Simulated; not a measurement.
# GaSe (GaSe-type monolayer): the G0W0 gap against the k mesh

How dense a mesh does GW need for GaSe (GaSe-type monolayer), and how does the time grow?

Main program and level: unnamed code; G0W0 on PBE, plane waves, PAW.

### 1. The starting structure

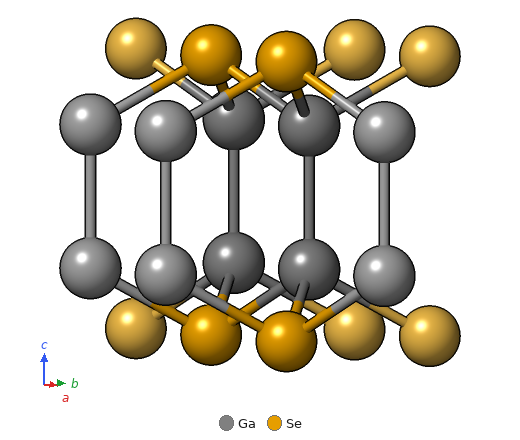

The cell as given, from the side, with the c axis up (gallium grey, selenium orange). 2×1×1 cells are drawn. Some periodic images of atoms are drawn too.

The cell holds 4 atoms: 2 Ga and 2 Se. Cell: a = 3.817 Å, b = 3.817 Å, c = 32.800 Å, α = 90.0°, β = 90.0°, γ = 120.0°. Vacuum lies along c.

Coordinates:

```cif
data_structure
_symmetry_space_group_name_H-M 'P 1'
_symmetry_Int_Tables_number 1
_cell_length_a 3.8168
_cell_length_b 3.8168
_cell_length_c 32.8000
_cell_angle_alpha 90.000
_cell_angle_beta 90.000
_cell_angle_gamma 120.000
_cell_volume 413.82
loop_
_atom_site_label
_atom_site_type_symbol
_atom_site_fract_x
_atom_site_fract_y
_atom_site_fract_z
_atom_site_occupancy
Ga1 Ga 0.33333 0.66667 0.53763 1
Ga2 Ga 0.33333 0.66667 0.46237 1
Se3 Se 0.66667 0.33333 0.57332 1
Se4 Se 0.66667 0.33333 0.42668 1
```

The structure was relaxed with PBE. The runs that relaxed it are not among those shown. The default PAW set here is soft_2. Its files were made with PBE. The Coulomb interaction is cut off across the vacuum.

### 2. The 3×3×1 mesh

Now the one-shot GW correction: screening in the RPA, then the self-energy of the levels asked for.

Input file input.yaml:

```yaml
crystal:
  lattice:
    - [3.8168490762, 0.0, 0.0]
    - [-1.9084245381, 3.3054882624, 0.0]
    - [0.0, 0.0, 32.8]
  atoms:
    - { symbol: Ga, position: [0.3333333333, 0.6666666667, 0.5376278316] }
    - { symbol: Ga, position: [0.3333333333, 0.6666666667, 0.4623721684] }
    - { symbol: Se, position: [0.6666666667, 0.3333333333, 0.5733198863] }
    - { symbol: Se, position: [0.6666666667, 0.3333333333, 0.4266801137] }
  periodic: [true, true, false]
kpoints:
  mp_grid: { grid: [3, 3, 1] }
hamiltonian:
  xc: pbe
scf:
  occupations: { method: fixed }
gw:
  n_empty_bands: 503
  ecut_chi: 66.0
  qp_bands: [v2, c2]
  qp_kpoints: band_edges
  screening: { model: contour_deformation }
```

On the command line:

```sh
dft run input.yaml --threads 3 --pin off --max-ram 92160MiB --backend cuda --events-out ev --progress --plain --runs-dir out --devices 1 --max-vram 13GiB
```

Numbers of over 12 decimals in the logs are rounded to 6 here.

The program printed:

```text
GPUs: using 1 of 1 available (devices: 1).
Engine: dft, x86_64-unknown-linux-gnu
Pseudopotentials: kind: paw
Pseudopotential: Ga, paw, valence charge 13, recommended cutoff 420 eV (normal), Ga.paw
Pseudopotential: Se, paw, valence charge 16, recommended cutoff 420 eV (normal), Se.paw
Functional definition: PBE
  parameter kappa = 0.804
  parameter beta = 0.066725
  exchange = pbe_x(kappa = kappa, mu = beta*pi^2/3)
  correlation = pbe_c(beta = beta)
device memory: the entry about to start is reckoned to put 3.8 GiB on a device that reports 28.1 GiB free (of which the cap on the GPU budget leaves the run 13.0 GiB)
GPU FFT provider: cuFFT
GPU libraries: cuBLAS 13.8.2, cuFFT 12.4.0, cuSOLVER 12.3.4
Crystal: 4 atoms, lattice volume = 413.823 Å³
Basis set: ecut = 420 eV, 8089 PW (Γ)
Bands: 35, of which v1, the nominal top of the filled ones, is band 29 counted from 1 (28 counted from 0)
Symmetry: 12 space group operations
Space group: P-6m2 (ITA 187), of the structure as read, at distance tolerance 7.5e-5 Å
k-points: 3 of 9 (time reversal used)
Non-local potential: Ga, projectors of the file, l = 0: 2, l = 1: 2, l = 2: 3, l = 3: 1
Non-local potential: Se, projectors of the file, l = 0: 2, l = 1: 2, l = 2: 3, l = 3: 1
PAW form: soft (Blöchl's): semilocal exchange-correlation on the pseudo side does not see the compensation charge
PAW one-centre angular grid: Ga, 590 points (default); XC on 64 Gauss nodes
PAW one-centre angular grid: Se, 590 points (default); XC on 64 Gauss nodes
Initial density: superposition of atomic densities (neutral atoms: chi_scale 0, normalization atom), corrected by the library's trained network
Initial wavefunctions: pseudopotential atomic-orbital guess
GPU buffer pool allocated for 164025 grid points (all kernels)
GPU transforms: local potential and band sums: pruned to the plane-wave sphere, on 25×25×225
Functional: x = pbe(κ = 0.804, μ = 0.219515), c = pbe(β = 0.066725)
SCF iter   1: F=—  HF=-18506.139021 eV  |F-HF|=—  |Δ(HF+E_count)|=         —  Δρ=1.20e-3  dr2=1.03e-2  ethr=1.77e-3  ⟨swp⟩=6.0  Hψ=410  notcnv=0  defer=12
preconditioner: auto → Resta (q_TF=auto, 1.966 Å⁻¹)  ε∞=1.6  [insulator: Δε(μ)=1.903 eV  Ē_g=14.352 eV  n_scr=50 (ndim 8)  ℏωp=11.3 eV  f_vac=0.744  ε∞_Penn≈1.6  vacuum switching on, ρ_ref=1.5e-2 e/Å³]
SCF iter   2: F=—  HF=-18506.136710 eV  |F-HF|=—  |Δ(HF+E_count)|=   2.31e-3  Δρ=5.06e-4  dr2=3.55e-3  ethr=1.78e-5  ⟨swp⟩=3.7  Hψ=266  notcnv=0  defer=12
SCF iter   3: F=—  HF=-18506.136426 eV  |F-HF|=—  |Δ(HF+E_count)|=   2.83e-4  Δρ=3.21e-4  dr2=7.48e-4  ethr=6.13e-6  ⟨swp⟩=2.7  Hψ=125  notcnv=0  defer=12
SCF iter   4: F=—  HF=-18506.136542 eV  |F-HF|=—  |Δ(HF+E_count)|=   1.15e-4  Δρ=1.54e-4  dr2=1.38e-4  ethr=1.29e-6  ⟨swp⟩=3.0  Hψ=200  notcnv=0  defer=12
SCF iter   5: F=—  HF=-18506.136582 eV  |F-HF|=—  |Δ(HF+E_count)|=   4.05e-5  Δρ=4.58e-5  dr2=1.33e-5  ethr=2.38e-7  ⟨swp⟩=2.3  Hψ=159  notcnv=0  defer=12
SCF iter   6: F=—  HF=-18506.136591 eV  |F-HF|=—  |Δ(HF+E_count)|=   8.38e-6  Δρ=1.52e-5  dr2=7.65e-7  ethr=2.29e-8  ⟨swp⟩=3.3  Hψ=208  notcnv=0  defer=12
SCF iter   7: F=-18506.136591 eV  HF=-18506.136591 eV  |F-HF|=1.28e-7  |Δ(HF+E_count)|=   7.50e-7  Δρ=3.73e-6  dr2=5.75e-8  ethr=1.72e-10  ⟨swp⟩=13.7  Hψ=613  notcnv=0
SCF 1 converged in 7 iterations: F = -18506.136591 eV  dr2 = 5.75e-8
[...]
device memory: the entry about to start is reckoned to put 5.2 GiB (of the 5.2 GiB reckoned in all, the device holds 0.1 GiB already) on a device that reports 26.6 GiB free (of which the cap on the GPU budget leaves the run 12.9 GiB)
NSCF: frozen V_eff on 3 k-points
[...]
device memory: the entry about to start is reckoned to put 8.2 GiB on a device that reports 25.2 GiB free (of which the cap on the GPU budget leaves the run 13.0 GiB)
NSCF: frozen V_eff on 3 k-points
G₀W₀ screening: q 1/3
[... further progress lines ...]
device memory: the entry about to start is reckoned to put 1.2 GiB on a device that reports 27.5 GiB free (of which the cap on the GPU budget leaves the run 13.0 GiB)
NSCF: frozen V_eff on 1 k-points
SCF converged after 7 iterations
Free energy (F): -18506.136591 eV
Harris-Foulkes:  -18506.136591 eV  (|F-HF|=1.28e-7)
Internal energy: -18506.136591 eV  (E = F + TS)
E sigma→0 (E₀):  -18506.136591 eV
Fermi energy:    -5.821196 eV
--- Per-component energies (eV) ---
  E_band       = -1640.686531
  E_kinetic    = 467.746913
  E_local      = -151075.443375  (includes V_loc(G=0)·N_el)
  E_nonlocal   = -342.200697
  E_hartree    = 75002.409385
  E_xc         = -345.703628
  E_vxc        = -310.988057  (∫ρ·V_xc dr)
  E_paw        = -7800.316646  (= ΣΔE_a)
  E_vpaw       = -384.627932  (= ΣTr[D̂ρ^β])
  E_aug_tail   = -0.001385  (compensation charges beyond the density's cutoff)
  E_ewald      = 65587.372842
  E_smearing   = -0.000000  (= −TS)
  E_closure    = -0.000000  (closes the sum)
  Σ components = -18506.136591   (vs F -18506.136591, Δ=0.00e0)
--- Band table (eV) ---
  k-point 0: bands = [... 25 lower, -6.3352, -6.2090, -6.2090, -5.8212, -3.9294, -2.9312, -1.0897 (-1.0897°), -1.0897 (-1.0897°), ... 2 higher]
  k-point 1: bands = [... 25 lower, -7.6592, -7.3527, -7.1248, -6.2746, -3.2856, -3.1334, -0.9358, -0.8396, ... 2 higher]
  k-point 2: bands = [... 25 lower, -9.0703, -7.7841, -7.2469, -7.0916, -3.0974, -2.4921, -1.0926, -0.2029, ... 2 higher]
  ° read free of the cell's end (the report's vacuum.weakly_bound_levels)
--- G₀W₀: contour deformation, 6 samples at zero and on the imaginary axis and 1 off it, 9 q-points, 503 empty bands' worth ---
  eigenvalues of the whole cell's RPA ε∞ on this k-mesh (on a slab, of 1 + 4πα/V) = 1.2013, 4.1340, 4.1340; static W/v taken at q = 0 is 0.421792
  gw.qp_kpoints: band_edges: 2 of 3 stored k-points solved, in 1 pass; an edge of the gap read off the rows below is read off those points alone
    valence top: of the k-points left out ik 2 came nearest to being solved in a further pass, in band 29 (counted from 1, as in the quasiparticle table): it holds the edge there only if its correction is more favourable than any solved in that band by at least 1.270 eV; those differ by 0.096 eV
    conduction bottom: of the k-points left out ik 2 came nearest to being solved in a further pass, in band 30 (counted from 1, as in the quasiparticle table): it holds the edge there only if its correction is more favourable than any solved in that band by at least 0.604 eV; those differ by 0.228 eV
    ik  band        ε_KS         Σx   Σc(E_QP)       V_xc       Z   E_QP_lin       E_QP  E_QP is
     0    28     -6.2090   -18.5757     2.2183   -15.8820  0.7286    -6.6908    -6.6843  root
     0    29     -5.8212   -15.1753     1.3144   -13.5342  0.7418    -6.1503    -6.1479  root
     0    30     -3.9294    -9.9200    -3.4781   -13.8813  0.7542    -3.4406    -3.4461  root
     0    31     -2.9312    -8.3931    -4.0499   -12.9708  0.7480    -2.3933    -2.4035  root
     1    28     -7.1248   -17.9230     2.3855   -15.0103  0.7194    -7.6615    -7.6519  root
     1    29     -6.2746   -15.8620     1.6232   -13.8165  0.7358    -6.7016    -6.6969  root
     1    30     -3.2856    -7.2330    -3.6256   -11.1142  0.7575    -3.0284    -3.0300  root
     1    31     -3.1334    -9.7759    -3.5908   -13.8789  0.7486    -2.6144    -2.6213  root
```

It took 15 s on 1 × NVIDIA H100 80GB HBM3 (shared by 6 runs) with 3 threads of AMD EPYC 7R13 (Zen 3), shared host; peak memory 1.6 GiB; 13 s of CPU time.

This step gave:

```yaml
bands_summed: 532
plane_waves_in_the_screening_matrix: 541
q_points_in_the_mesh: 9
g0w0_gap_on_the_mesh: 2.702 eV
k_of_the_valence_top: 0, 0, 0
k_of_the_conduction_bottom: 0, 0, 0
starting_gap_on_the_mesh: 1.892 eV
z_at_the_valence_top: 0.7418
z_at_the_conduction_bottom: 0.7542
least_direct_g0w0_gap_on_the_computed_points: 2.702 eV
```

The gap on the mesh goes from 1.89 eV to 2.70 eV, a correction of +0.81 eV. Between the two edge states, bare exchange in place of the xc potential would open the gap by 5.60 eV, and correlation takes back 4.79 eV.

### 3. The 6×6×1 mesh

A second mesh at equal bands and cutoff isolates the sampling error.

Changes to input.yaml since step 2:

```diff
@@ -12,3 +12,3 @@
 kpoints:
-  mp_grid: { grid: [3, 3, 1] }
+  mp_grid: { grid: [6, 6, 1] }
 hamiltonian:
```

The program printed:

```text
GPUs: using 1 of 1 available (devices: 1).
[...]
GPU FFT provider: cuFFT
GPU libraries: cuBLAS 13.8.2, cuFFT 12.4.0, cuSOLVER 12.3.4
Crystal: 4 atoms, lattice volume = 413.823 Å³
Basis set: ecut = 420 eV, 8089 PW (Γ)
Bands: 35, of which v1, the nominal top of the filled ones, is band 29 counted from 1 (28 counted from 0)
[... 1 set-up line as in the run before ...]
[...]
k-points: 7 of 36 (time reversal used)
[...]
GPU buffer pool allocated for 164025 grid points (all kernels)
[...]
SCF iter   1: F=—  HF=-18506.560847 eV  |F-HF|=—  |Δ(HF+E_count)|=         —  Δρ=8.69e-4  dr2=2.71e-3  ethr=1.77e-3  ⟨swp⟩=6.4  Hψ=950  notcnv=0  defer=28
[...]
SCF iter   7: F=-18506.559349 eV  HF=-18506.559349 eV  |F-HF|=3.37e-8  |Δ(HF+E_count)|=   7.79e-7  Δρ=1.66e-6  dr2=1.20e-8  ethr=1.72e-10  ⟨swp⟩=16.7  Hψ=1181  notcnv=0
SCF 1 converged in 7 iterations: F = -18506.559349 eV  dr2 = 1.20e-8
[...]
0    28     -6.3184   -18.1653     1.6853   -15.8781  0.7491    -6.9284    -6.9203  root
     0    29     -5.8980   -15.6180     1.3578   -13.5775  0.7532    -6.5912    -6.5807  root
     0    30     -4.0005   -10.1875    -3.0050   -13.9195  0.7772    -3.2640    -3.2736  root
     0    31     -2.9954    -8.7859    -3.5108   -12.9895  0.7765    -2.2912    -2.3025  root
     1    28     -6.6653   -17.9171     1.7770   -15.5066  0.7457    -7.3083    -7.2986  root
     1    29     -5.8131   -15.9839     1.3794   -13.9261  0.7537    -6.5016    -6.4915  root
     1    30     -2.9311   -10.7068    -3.2642   -14.7831  0.7648    -2.1043    -2.1191  root
     1    31     -2.5355    -7.5959    -3.5851   -11.7651  0.7718    -1.9441    -1.9514  root
[...]
6    28     -7.3174   -15.4456     1.6429   -13.0605  0.7452    -8.0744    -8.0596  root
     6    29     -7.1785   -17.1302     2.2346   -14.1819  0.7237    -7.9096    -7.8922  root
     6    30     -3.1696    -6.9376    -3.2037   -10.4864  0.7760    -2.8221    -2.8245  root
     6    31     -2.5654   -10.1365    -3.4772   -14.4434  0.7614    -1.7192    -1.7357  root
[key lines of the parts left out:]
SCF converged after 7 iterations
Free energy (F): -18506.559349 eV
Fermi energy:    -5.813073 eV
```

Elapsed: 42 s, on 1 × NVIDIA H100 80GB HBM3 (shared by 6 runs) with 3 threads; peak memory 2.1 GiB.

Numbers from this step:

```yaml
bands_summed: 532
plane_waves_in_the_screening_matrix: 541
q_points_in_the_mesh: 36
g0w0_gap_on_the_mesh: 3.218 eV
k_of_the_valence_top: 0, 0.1667, 0
k_of_the_conduction_bottom: 0, 0, 0
starting_gap_on_the_mesh: 1.813 eV
z_at_the_valence_top: 0.7537
z_at_the_conduction_bottom: 0.7772
least_direct_g0w0_gap_on_the_computed_points: 3.307 eV
```

Against the run with 3×3×1 mesh, 503 empty bands, screening to 66 eV, the gap moves by +0.52 eV, while the start moved by −0.08 eV. A band edge is found at another k point on this mesh.

### 4. The 9×9×1 mesh

Changes to input.yaml since step 3:

```diff
@@ -12,3 +12,3 @@
 kpoints:
-  mp_grid: { grid: [6, 6, 1] }
+  mp_grid: { grid: [9, 9, 1] }
 hamiltonian:
```

The program printed:

```text
GPUs: using 1 of 1 available (devices: 1).
[...]
GPU FFT provider: cuFFT
GPU libraries: cuBLAS 13.8.2, cuFFT 12.4.0, cuSOLVER 12.3.4
Crystal: 4 atoms, lattice volume = 413.823 Å³
Basis set: ecut = 420 eV, 8089 PW (Γ)
Bands: 35, of which v1, the nominal top of the filled ones, is band 29 counted from 1 (28 counted from 0)
[... 1 set-up line as in the run before ...]
[...]
k-points: 12 of 81 (time reversal used)
[...]
1    31     -2.4067    -8.8235    -3.5757   -13.1215  0.7736    -1.6737    -1.6844  root
[...]
11    28     -7.3201   -15.4538     1.6190   -13.0613  0.7487    -8.1086    -8.0937  root
    11    29     -7.1825   -17.1378     2.2137   -14.1832  0.7272    -7.9412    -7.9234  root
    11    30     -3.1723    -6.9426    -3.1734   -10.4868  0.7802    -2.7991    -2.8015  root
    11    31     -2.5685   -10.1237    -3.4575   -14.4449  0.7648    -1.6885    -1.7048  root
[key lines of the parts left out:]
SCF converged after 7 iterations
Free energy (F): -18506.569732 eV
Fermi energy:    -5.803703 eV
```

Wall time 2.2 min (1 × NVIDIA H100 80GB HBM3 (shared by 6 runs) with 3 threads); peak memory 2.7 GiB.

Numbers from this step:

| Property | Result |
| --- | --- |
| bands summed | 532 |
| plane waves in the screening matrix | 541 |
| G0W0 gap on the mesh | 3.271 eV |
| k of the valence top | 0, 0.1111, 0 |
| k of the conduction bottom | 0, 0, 0 |
| starting gap on the mesh | 1.800 eV |
| least direct G0W0 gap on the computed points | 3.373 eV |

Against the run with 6×6×1 mesh, 503 empty bands, screening to 66 eV, the gap moves by +0.05 eV. A band edge is found at another k point on this mesh.

### 5. The meshes together

Times are wall times on 1 × NVIDIA H100 80GB HBM3 (shared by 6 runs) with 3 threads of AMD EPYC 7R13 (Zen 3), shared host, good to a factor of about two.

```tsv
mesh	points	irreducible	start (eV)	G0W0 (eV)	shift (eV)	mean of 1 + 4πα/V (set by the cell height)	time
3×3×1	9	3	1.892	2.702	+0.810	3.16	15 s
6×6×1	36	7	1.813	3.218	+1.405	2.28	42 s
9×9×1	81	12	1.800	3.271	+1.471	2.17	2.2 min
```

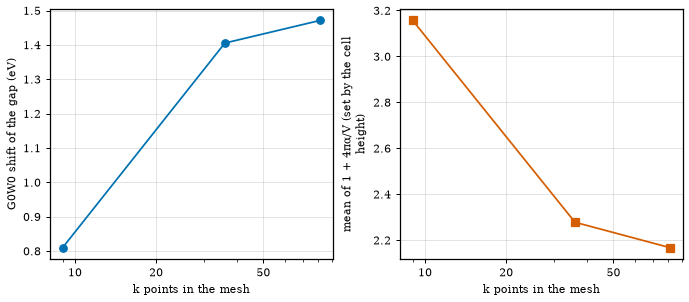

Shift and screening against the mesh.

### 6. Summary of results

```json
{
 "3×3×1": "2.702 eV (shift +0.810)",
 "6×6×1": "3.218 eV (shift +1.405)",
 "9×9×1": "3.271 eV (shift +1.471)",
 "settings": "PBE start, 503 empty bands, 66 eV"
}
```

In words: The shift is +0.81 eV on 3×3×1 and +1.47 eV on 9×9×1. On 9×9×1 the edges lie at (0.000, 0.111, 0.000) and Γ, on 6×6×1 at (0.000, 0.167, 0.000) and Γ, so these two shifts belong to different pairs of states. The mean of 1 + 4πα/V (set by the cell height) ranges from 2.17 to 3.16 and ends at 2.17; the coarsest mesh overstates it. The starting gap changes too, by 0.09 eV, since the meshes hold different points and converge the density differently. From 9 to 81 points the time grows 9.2-fold. Bands and cutoff are modest here, so the values stand off the basis limit. The mesh in the plane is coarse for a sheet; gap and any exciton binding can still move on denser ones. The many-body steps are scalar-relativistic: spin-orbit coupling is not in them.

[Paths, hosts, dates, memory and timing lines, banners, echoed tables and standing remarks are left out of the program output.]

[Logs are printed without paths, hosts, clocks, repeated set-up lines and the standing remarks that a program may print on its own settings, such as how far it seeks lower states.]

[Runs of the session that timed out or met a known fault of the program may be left out.]

[Cells called generated may have been cut or substituted from an entry of the Crystallography Open Database or the Materials Project.]

[Hosts, paths, dates, database ids (printed as entryN), source tags and the programs' standing remarks are cut or masked in the printed files.]
